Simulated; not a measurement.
# Zone-centre vibrations of ScAlN₂

ScAlN₂ in the trigonal space group P3m1, a = 3.290 Å and c = 31.329 Å. Zone-centre modes computed with PBEsol by linear response (a plane-wave cutoff of 420 eV and 9 × 9 × 1 k-points), at the computed lattice constants. Each line is drawn with a width of 10 cm⁻¹, chosen for the plot; the lines are those of transverse modes, and the longitudinal ones of polar modes lie higher.

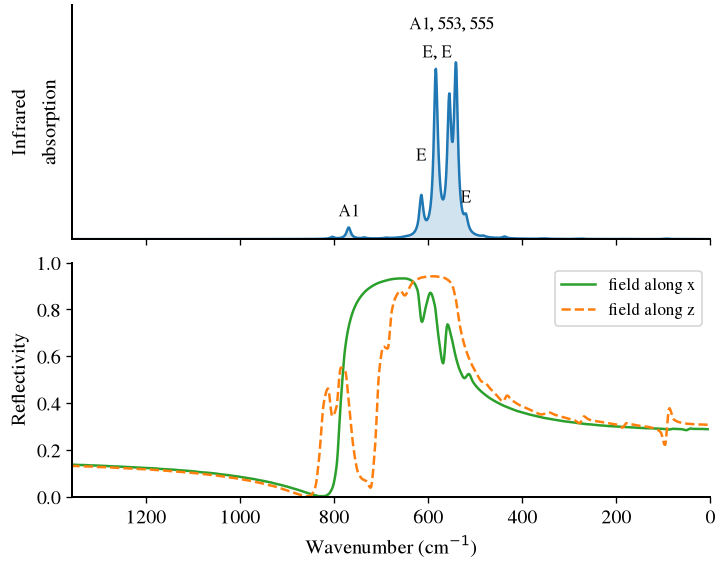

The primitive cell has 24 atoms, so there are 69 optical modes at the zone centre; they fall on 46 frequencies. In the infrared spectrum the A1 mode at 540.2 cm⁻¹ is the strongest. With the field along x more than 80 % of the light is reflected from about 585 to 605 cm⁻¹ and from about 615 to 760 cm⁻¹: reststrahlen bands. The reflectivity treats each mode as an oscillator whose damping is assumed to be 2 % of its frequency.

The structure was drawn up for calculations; no measured crystal of this kind stands behind it.

The run (DFPT phonons, PBEsol, ScAlN2, 24 atoms, k-mesh 9×9×1, cutoff 420 eV) took 15 min on 8 threads of Arm Neoverse V2, shared host.
